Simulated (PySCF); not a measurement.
**CH5GeO5P: EPR calculation**

- system: CH5GeO5P, multiplicity 3
- method: UKS BHandHLYP, IGLO-III on C O P, def2-TZVP-core on Ge, pcH-1 on H, non-relativistic, mean-field spin-orbit, GIAO (PySCF 2.14.0)

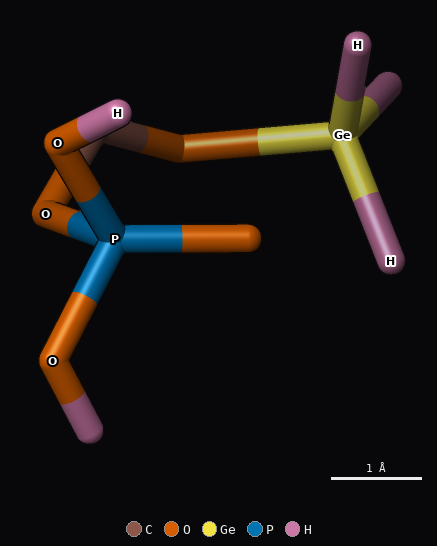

*The input geometry (stick view, seen at a tilt). Sticks mark near contacts.*

### The input
```
{"job": {"kind": "epr", "xc": "BHandHLYP"}, "charge": 0, "multiplicity": 3}
C      0.246223    -0.910148    -1.407062
O      1.509247    -0.649200    -1.201783
Ge     2.140867     0.985775    -0.609496
O     -0.569329    -1.484073    -0.466720
P     -1.304302    -0.444060     0.544717
O     -0.448320     0.676590     0.994053
O     -1.867976    -1.431137     1.667219
O     -2.633761    -0.041995    -0.241359
H      2.409885     0.869795     0.892302
H      3.454686     1.109842    -1.398768
H      1.121568     2.055291    -1.008441
H     -1.195419    -1.639628     2.328726
H     -2.853501     0.885765    -0.085999
```

The first line tells a small driver script what to run in PySCF; the rest is the geometry in Å.

Run on 1 CPU thread, shared host.

Launched with:
```bash
OMP_NUM_THREADS=1 python <driver script> task.json out
```

### What the program printed
```
UKS, coarse grid
  cycle   1  E = -2835.23169962  |g| = 1.38e+00
  cycle   2  E = -2835.10717887  |g| = 1.24e+00
  cycle   3  E = -2835.52830600  |g| = 3.03e-01
  cycle   4  E = -2835.55514596  |g| = 1.17e-01
  cycle   5  E = -2835.55927727  |g| = 1.77e-02
  cycle   6  E = -2835.55950868  |g| = 8.75e-03
  cycle   7  E = -2835.55955322  |g| = 3.03e-03
  cycle   8  E = -2835.55956411  |g| = 1.38e-03
  cycle   9  E = -2835.55956592  |g| = 9.39e-04
UKS, final grid
  cycle   1  E = -2835.55952950  |g| = 9.75e-04
  cycle   2  E = -2835.55952929  |g| = 1.30e-03
  cycle   3  E = -2835.55952984  |g| = 9.57e-05
  cycle   4  E = -2835.55952984  |g| = 6.91e-05
  cycle   5  E = -2835.55952985  |g| = 1.60e-05
E = -2835.55952985 Eh   <S^2> = 2.0072 (exact 2.0000)
g shifts (ppm)      1          2          3
  rmc          -221       -221       -221
  gc             38         20        -38
  oz_so       -1103        249        683
  total       -1286         47        424
hyperfine (MHz)  atom isotope    a_iso     a_fc   dipolar eigenvalues
    0   13C     511.31     511.50    -71.35      2.51     68.83
    1   17O     -59.87     -59.95    -22.02      0.84     21.18
    2  73Ge     -20.50     -20.68     -3.26      1.50      1.76
    3   17O     -68.28     -68.31    -20.34      4.88     15.46
    4   31P     114.24     114.42     -7.99     -7.05     15.04
    5   17O      -0.73      -0.72     -0.86     -0.07      0.93
    6   17O      -1.84      -1.84     -1.98      0.91      1.08
    7   17O       0.44       0.44     -0.27     -0.06      0.33
    8    1H       7.41       7.41     -1.66     -1.37      3.03
    9    1H       0.71       0.71     -1.66     -1.49      3.16
   10    1H      -1.49      -1.49     -2.74     -2.05      4.79
   11    1H      -0.43      -0.43     -1.53     -0.95      2.48
   12    1H       0.53       0.53     -1.39     -1.31      2.70
zero-field splitting (cm-1)  D = 1.4429  E = 0.0906  (spin-spin 0.5792, spin-orbit 0.9459)
```

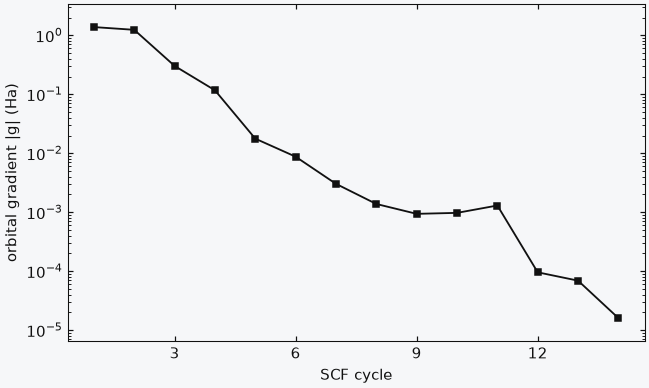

*Convergence of the self-consistent field: orbital gradient |g| against the SCF cycle.*

All cycles printed in the log are drawn one after another.

### Results in brief

- outcome: converged
- total energy: −2835.559530 hartree
- ⟨S²⟩: 2.007
- isotropic g: 2.0020
- wall time: 8.3 min
- peak memory: 1.9 GiB

Hardware used: one thread of Arm Neoverse V2. The machine was shared with other jobs.
